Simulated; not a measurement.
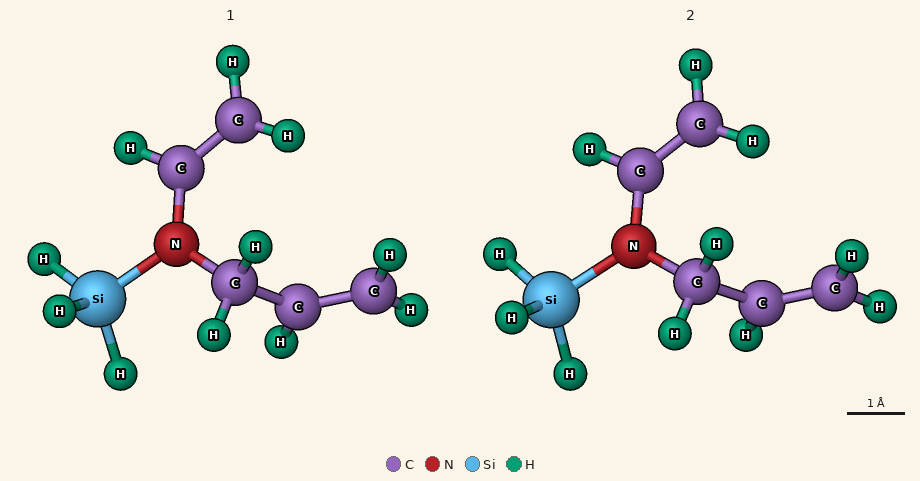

Two geometries of C₅H₁₁NSi (coarse preliminary run), drawn at one scale. One is the start of a relaxation, the other its converged end. Style: ball-and-stick. Shown face on.

Theory: RKS PBE-D4/def2-SVP. Settings: force threshold 0.03 eV/Å; at most 200 steps.

> Which one is relaxed?

Structure 2 is the relaxed one. The start comes from a force field. The energy falls by 9.24 kcal/mol in 6 accepted moves (7 points after the start). The largest force component goes from 3.6 to 0.018 eV/Å. The line search rejected the trial step at point 2 of the run, counted from 0. The largest moves after the best rigid fit, 0.19 Å, are those of H atoms. By element the largest moves are H 0.19 Å, Si 0.12 Å, C 0.09 Å, N 0.08 Å. Near-neighbour distances that change, for instance: C–N 1.403 → 1.464 Å, C–H 1.044 → 1.098 Å, C–C 1.385 → 1.342 Å, H–Si 1.542 → 1.500 Å. Bond angles that change, for instance: H–C–H 123.8° → 116.9°, N–Si–H 105.9° → 111.7°, C–N–C 124.3° → 118.9°. The run took about 60 core-seconds on a shared host.

Hardware used: 2 threads of AMD EPYC 7R13. The machine was shared with other jobs. The program was a development build.
